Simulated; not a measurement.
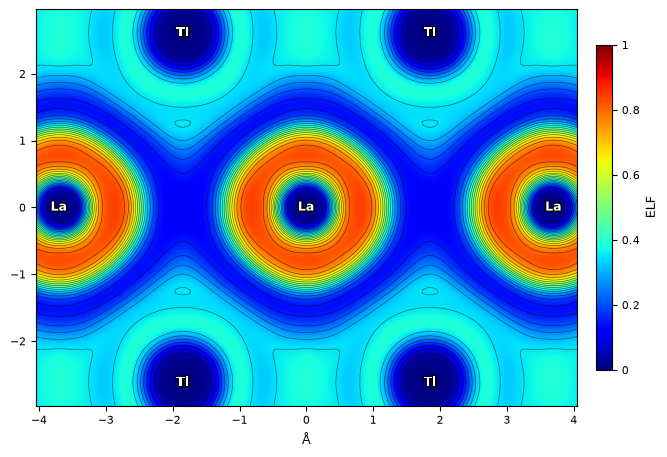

*LaTl. ELF on the (11̄0) plane of the conventional cell.*

Space group Pm-3m; a generated structure, not necessarily the stable one; built by placing these elements on a known structure type; computed pressure about 14 GPa in this cell.

Level of theory: DFT PBEsol, scalar-relativistic, plane waves, PAW.

In a PAW calculation such maps are meaningful between the atoms, not at the nuclei.

```
La Tl
1.0
     3.69871    0.00000    0.00000
     0.00000    3.69871    0.00000
     0.00000    0.00000    3.69871
La Tl
1 1
Direct
  0.00000 0.00000 0.00000
  0.50000 0.50000 0.50000
```

> Describe what can be read from this map.

- Atoms in the plane: La and Tl.
- La–Tl (3.20 Å): the ELF is about 0.15 at the midpoint: no localised pair shows between them.
- The features right at La lie inside the PAW spheres, where the map follows smoothed inner orbitals and isn't to be read closely.

> Metal or insulator at this level of theory?

It is gapless in this calculation (a metal or semimetal).

The PBEsol single point behind this (2 atoms in its input) took 3.2 s of wall time on 2 threads of Arm Neoverse V1, with a peak memory of 0.37 GiB. The host was shared with other jobs. The program was a development build.
